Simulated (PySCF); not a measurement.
## B₃N₄H₇: geometry relaxation

The run: geometry relaxation of B₃N₄H₇. Method and program: PBE0-D3(BJ)/def2-SVP geometry optimisation, gas phase (PySCF 2.14.0).

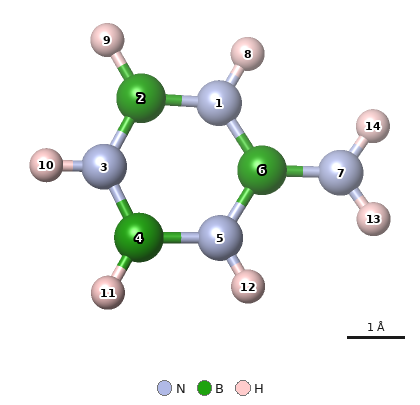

*The input geometry (ball-and-stick view, seen at an oblique angle; atoms are numbered from 1 in the order of the input).*

Bond lengths as drawn: B–H 1.14 to 1.20 Å, B–N 1.39 to 1.45 Å and H–N 0.99 to 1.03 Å.

Summary:

| quantity | value |
| --- | --- |
| outcome | converged |
| total energy | −297.507969 hartree |
| dipole moment | 2.30 D |
| point group | C2v |
| hardware | 1 CPU thread, shared host |
| wall time | 48 s |
| peak memory | 0.72 GiB |

Input file:
```
{"job": {"xc": "PBE0", "basis": "def2-SVP", "d3": "d3bj", "grid": 2, "kind": "geom", "shake": 0.01}, "charge": 0, "multiplicity": 1}
N     -0.462510     0.922454     0.631340
B      0.860301     1.354242     0.672741
N      1.801624     0.517245     0.036449
B      1.514693    -0.686402    -0.620881
N      0.115554    -1.058762    -0.646443
B     -0.905709    -0.252718    -0.023812
N     -2.248603    -0.646859    -0.053780
H     -1.172193     1.527455     1.058350
H      1.183092     2.359870     1.232757
H      2.788452     0.792971     0.079220
H      2.292514    -1.361276    -1.120648
H     -0.150693    -1.904452    -1.090448
H     -2.610402    -1.470414    -0.514026
H     -3.012598    -0.107960     0.373589
```

The first line tells a small driver script what to run in PySCF; the rest is the geometry in Å.

Launched with:
```bash
OMP_NUM_THREADS=1 python <driver script> task.json out
```

Log:
```
step   0  E = -297.50078812  max force = 0.054367
step   1  E = -297.50769948  max force = 0.010202
step   2  E = -297.50774840  max force = 0.006548
step   3  E = -297.50794462  max force = 0.002461
step   4  E = -297.50796719  max force = 0.000730
step   5  E = -297.50796931  max force = 0.000182
optimisation converged
```

Trajectory as extended XYZ (Å, eV, eV/Å), 6 frames, from step=0 to step=5:
```
14
Properties=species:S:1:pos:R:3:forces:R:3 step=0 energy=-8095.40879
N    -0.4625    0.9224    0.6313   -1.5187   1.2365   0.7545
B     0.8603    1.3542    0.6727    0.2980   0.0227   0.0797
N     1.8016    0.5172    0.0365    2.1823   0.6692   0.1337
B     1.5147   -0.6864   -0.6209   -2.7957   0.0052   0.3531
N     0.1155   -1.0588   -0.6464    1.0565   0.9298   0.3836
B    -0.9057   -0.2527   -0.0238    0.4844  -0.9203  -0.4837
N    -2.2486   -0.6469   -0.0538   -1.7269   0.2794   0.3670
H    -1.1722    1.5275    1.0583    0.4246  -0.3622  -0.1931
H     1.1831    2.3599    1.2328    0.1114   0.3217   0.1336
H     2.7885    0.7930    0.0792   -0.5747  -0.0880  -0.0236
H     2.2925   -1.3613   -1.1206    1.3394  -0.9322  -0.7172
H    -0.1507   -1.9044   -1.0904   -0.1907  -0.8336  -0.4695
H    -2.6104   -1.4704   -0.5140    0.2278  -0.0040  -0.0354
H    -3.0126   -0.1080    0.3736    0.6824  -0.3243  -0.2827
14
Properties=species:S:1:pos:R:3:forces:R:3 step=1 energy=-8095.59685
N    -0.4547    0.9593    0.6346    0.2079  -0.2148  -0.1432
B     0.9061    1.3611    0.6703    0.0999   0.1894   0.0889
N     1.8803    0.5338    0.0334   -0.4413  -0.1199  -0.0102
B     1.5037   -0.6763   -0.6295    0.5246   0.1038   0.0106
N     0.1425   -1.0411   -0.6468   -0.4325  -0.1612  -0.0116
B    -0.8915   -0.2513   -0.0215   -0.1570   0.1442   0.0494
N    -2.2604   -0.6242   -0.0524    0.3626  -0.2044  -0.1569
H    -1.1329    1.5526    1.0827   -0.1512   0.1231   0.0987
H     1.2334    2.3884    1.2295   -0.0176  -0.0436  -0.0208
H     2.8471    0.8079    0.0512    0.2263   0.0541   0.0029
H     2.3479   -1.3661   -1.1556   -0.0133  -0.0545  -0.0456
H    -0.1164   -1.9013   -1.1142    0.0453   0.0502   0.0173
H    -2.5881   -1.4604   -0.5112   -0.0461  -0.0182   0.0012
H    -2.9892   -0.0898    0.3826   -0.2076   0.1518   0.1192
14
Properties=species:S:1:pos:R:3:forces:R:3 step=2 energy=-8095.59819
N    -0.4488    0.9605    0.6320   -0.1141   0.1226   0.0848
B     0.9079    1.3766    0.6786   -0.0881  -0.2188  -0.1148
N     1.8608    0.5296    0.0352    0.3367   0.0663  -0.0100
B     1.5150   -0.6853   -0.6348   -0.1337   0.1736   0.1223
N     0.1413   -1.0429   -0.6486   -0.0267  -0.1274  -0.0625
B    -0.8902   -0.2479   -0.0247    0.0516   0.0185  -0.0017
N    -2.2551   -0.6280   -0.0551   -0.0406   0.0249   0.0273
H    -1.1344    1.5525    1.0822   -0.0226  -0.0151  -0.0043
H     1.2388    2.4005    1.2375   -0.0039  -0.0375  -0.0220
H     2.8332    0.8041    0.0545    0.0315   0.0013  -0.0013
H     2.3594   -1.3749   -1.1645   -0.0323   0.0083   0.0066
H    -0.1190   -1.9012   -1.1160   -0.0060  -0.0065  -0.0087
H    -2.5950   -1.4642   -0.5064    0.0306   0.0024  -0.0007
H    -2.9862   -0.0868    0.3832    0.0175  -0.0124  -0.0149
14
Properties=species:S:1:pos:R:3:forces:R:3 step=3 energy=-8095.60353
N    -0.4517    0.9612    0.6328   -0.0346   0.0580   0.0346
B     0.9079    1.3701    0.6747   -0.0423  -0.0651  -0.0302
N     1.8715    0.5320    0.0352    0.1266   0.0146  -0.0100
B     1.5130   -0.6804   -0.6316   -0.0634   0.0584   0.0434
N     0.1391   -1.0426   -0.6481    0.0310  -0.0232  -0.0095
B    -0.8923   -0.2472   -0.0240    0.0182   0.0011  -0.0062
N    -2.2566   -0.6283   -0.0551   -0.0578   0.0312   0.0333
H    -1.1362    1.5549    1.0838    0.0183  -0.0266  -0.0172
H     1.2367    2.3936    1.2338    0.0004  -0.0075  -0.0048
H     2.8447    0.8068    0.0546   -0.0347  -0.0127   0.0001
H     2.3538   -1.3728   -1.1625   -0.0198  -0.0048  -0.0027
H    -0.1195   -1.9010   -1.1160    0.0074  -0.0006  -0.0070
H    -2.5932   -1.4654   -0.5071    0.0200   0.0020   0.0005
H    -2.9894   -0.0883    0.3827    0.0308  -0.0248  -0.0243
14
Properties=species:S:1:pos:R:3:forces:R:3 step=4 energy=-8095.60414
N    -0.4521    0.9623    0.6326    0.0120  -0.0028  -0.0066
B     0.9084    1.3675    0.6735   -0.0016   0.0028   0.0023
N     1.8758    0.5323    0.0356   -0.0224  -0.0086  -0.0016
B     1.5104   -0.6779   -0.6299    0.0319   0.0145   0.0051
N     0.1384   -1.0407   -0.6468   -0.0375  -0.0212  -0.0003
B    -0.8938   -0.2461   -0.0232    0.0016   0.0199   0.0065
N    -2.2583   -0.6275   -0.0539    0.0351  -0.0155  -0.0093
H    -1.1348    1.5562    1.0833   -0.0117   0.0087   0.0084
H     1.2369    2.3909    1.2328   -0.0003  -0.0016  -0.0007
H     2.8479    0.8057    0.0553    0.0159   0.0043   0.0016
H     2.3470   -1.3733   -1.1631   -0.0032  -0.0060  -0.0052
H    -0.1182   -1.8988   -1.1163    0.0066   0.0011  -0.0046
H    -2.5861   -1.4673   -0.5069   -0.0135  -0.0016   0.0021
H    -2.9937   -0.0907    0.3801   -0.0130   0.0060   0.0023
14
Properties=species:S:1:pos:R:3:forces:R:3 step=5 energy=-8095.60420
N    -0.4525    0.9634    0.6325    0.0081  -0.0043  -0.0074
B     0.9082    1.3675    0.6737   -0.0003   0.0054   0.0042
N     1.8757    0.5320    0.0362   -0.0060  -0.0042  -0.0009
B     1.5107   -0.6779   -0.6298    0.0059  -0.0027  -0.0033
N     0.1381   -1.0413   -0.6472    0.0017   0.0086   0.0093
B    -0.8931   -0.2455   -0.0235   -0.0089  -0.0067  -0.0036
N    -2.2571   -0.6280   -0.0540   -0.0045   0.0014   0.0049
H    -1.1356    1.5572    1.0834    0.0014  -0.0024  -0.0004
H     1.2372    2.3906    1.2331    0.0012   0.0012   0.0007
H     2.8482    0.8052    0.0566   -0.0006   0.0005   0.0010
H     2.3463   -1.3738   -1.1642    0.0001  -0.0010  -0.0011
H    -0.1180   -1.8990   -1.1178    0.0014   0.0028  -0.0018
H    -2.5877   -1.4679   -0.5051    0.0032  -0.0001  -0.0004
H    -2.9924   -0.0898    0.3791   -0.0026   0.0014  -0.0012
```

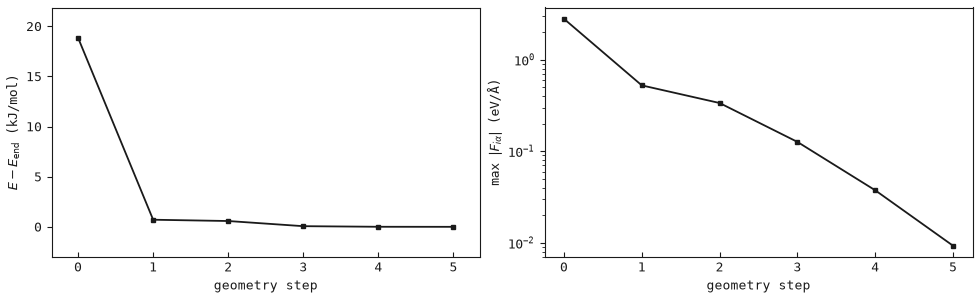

*Progress of the relaxation, step by step (steps are counted from 0).*

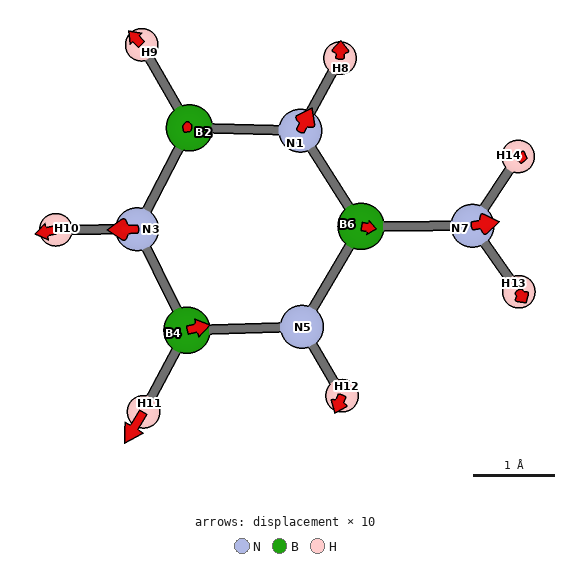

*The starting structure with the displacements as red arrows, magnified 10 times (ball-and-stick view, seen at a tilt). The two geometries are laid on each other by the best rigid fit.*

After 5 geometry steps the energy has fallen by 18.9 kJ/mol. Largest force component: 2.8 eV/Å at the start, 0.0093 eV/Å at the end. H11 moves most after the best rigid fit: 0.047 Å. By element the largest moves are H 0.047 Å, N 0.044 Å, B 0.031 Å. Among the contacts that change: B4–H11 1.145 → 1.212 Å, B4–N5 1.448 → 1.420 Å, N1–B2 1.392 → 1.420 Å, N1–B6 1.417 → 1.444 Å. Among the angles that change: N3–B4–H11 124.9° → 121.1°, B2–N3–B4 125.8° → 122.0°, H13–N7–H14 110.5° → 113.4°. (Atoms are counted from 1 in the order of the input.)

Hardware: one thread of Intel Xeon Platinum 8488C. The machine was shared with other jobs.
